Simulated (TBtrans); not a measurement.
# Eigenchannels: CN in line between two Mo chains

The transmission of CN in line between two Mo chains is taken apart here into eigenchannels, independent ways through the junction (LDA in SIESTA and TBtrans, DZP basis). They are numbered by size at each energy, so that one number can stand for different waves at different energies. The atoms stand where they were built, without relaxation. Both spins are treated alike.

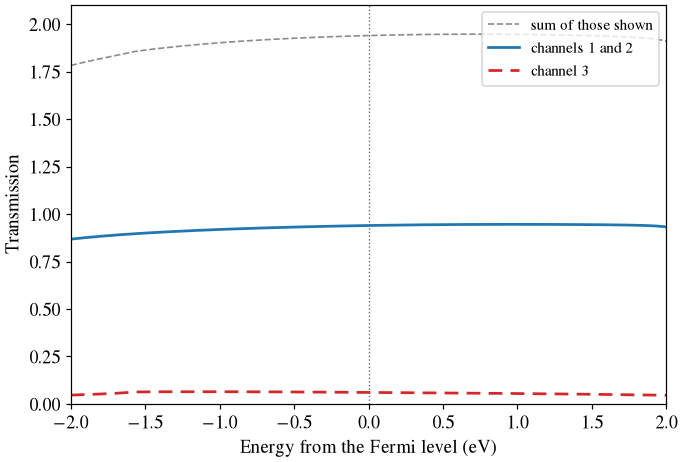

At the Fermi level channel 1, channel 2 and channel 3 pass 0.94, 0.94 and 0.06 of an electron wave for each spin. The leads are straight, evenly spaced chains, which a free chain of such atoms needn't be.

Values given without a source come from calculations.

The run (TBtrans, transmission, LDA, Mo12CN, 14 atoms, k-mesh 1×1×2, basis DZP, transverse mesh 1×1) took 5 s on 2 MPI ranks of Arm Neoverse V2, shared host. The earlier runs whose files it reads are not counted.
